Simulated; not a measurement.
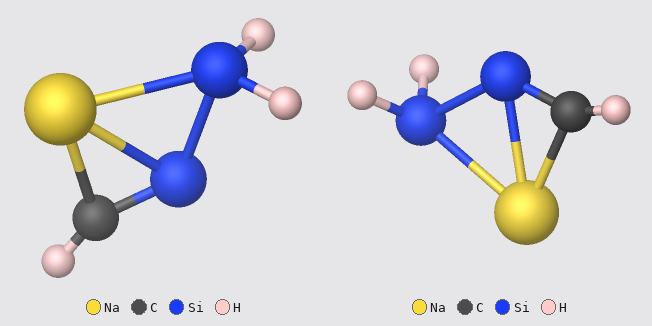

Two views of one molecule.

Computed geometry: PBE0-D4/def2-TZVP optimisation. No frequency run is at hand to confirm it as a minimum.

What does the picture show?

Formula CH₃NaSi₂. The point group is Cs.

The parts below concern this one geometry. Atoms keep their numbers from picture to picture.

### Electronic properties

No frequency run is at hand to confirm it as a minimum. Properties computed with RKS PBE0-D4/def2-TZVPP.

Estimate the HOMO energy (Kohn–Sham orbital).

Answer. −5.56 eV.

Give the dispersion correction at this level.

Answer. −15.4 kJ/mol.

What is the HOMO–LUMO gap?

Answer. 3.52 eV.

### Dipole moment

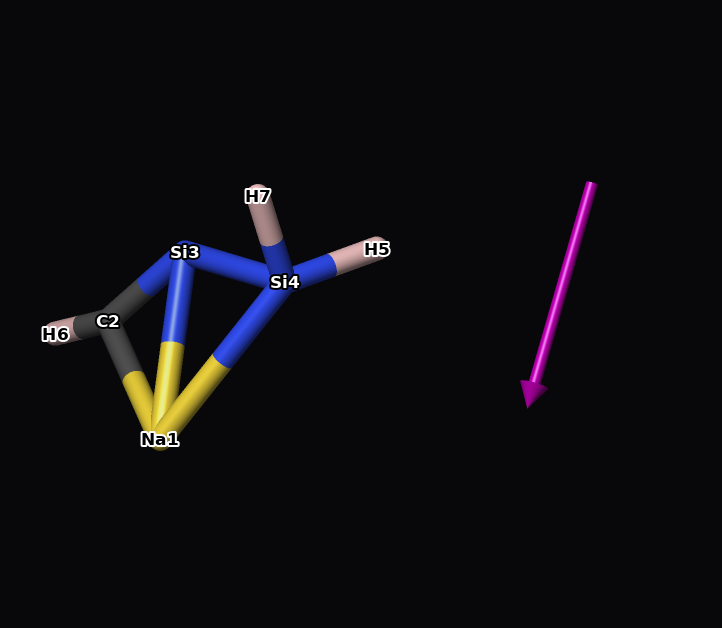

The arrow beside the molecule shows the direction of the dipole moment, from the negative to the positive end (its length means nothing). No frequency run is at hand to confirm it as a minimum. Level of theory: RKS PBE0-D4/def2-TZVP.

How large is the dipole moment?

Answer. 5.61 D; it points from the side of H5, H7 to the side of Na1 (the outermost atoms at the two ends).

### Charges

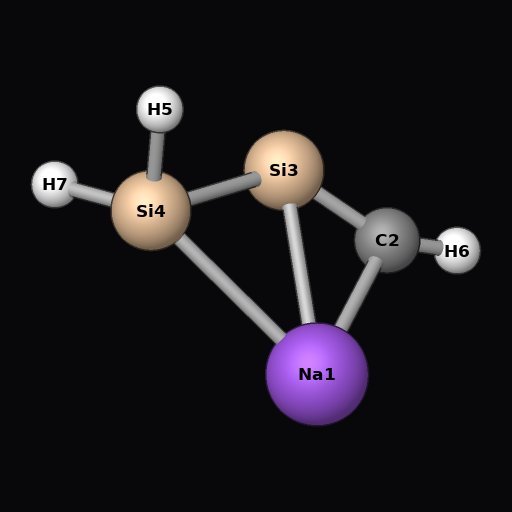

The questions are on Mulliken charges. No frequency run is at hand to confirm it as a minimum. Method: RKS PBE0-D4/def2-TZVP.

Give the Mulliken charges atom by atom.

| atom | value (e) |
| --- | --- |
| Na1 | 0.63 |
| C2 | −0.56 |
| Si3 | 0.08 |
| Si4 | −0.28 |
| H5 | −0.01 |
| H6 | 0.15 |
| H7 | −0.01 |

Mulliken values depend strongly on the basis set and can even reverse the polarity of a bond.

Wall time of the runs with 7 atoms in the input: PBE0-D4/def2-TZVPP, 3.7 s; PBE0-D4/def2-TZVP, 35 s. They ran on 2 threads of Arm Neoverse V1. Launch command: `dft run in.yaml --threads 2 --pin off --events-out ev --progress --plain --max-ram 4352MiB`. Each time covers all that its run computed. The hosts were shared, and the program was a development build.
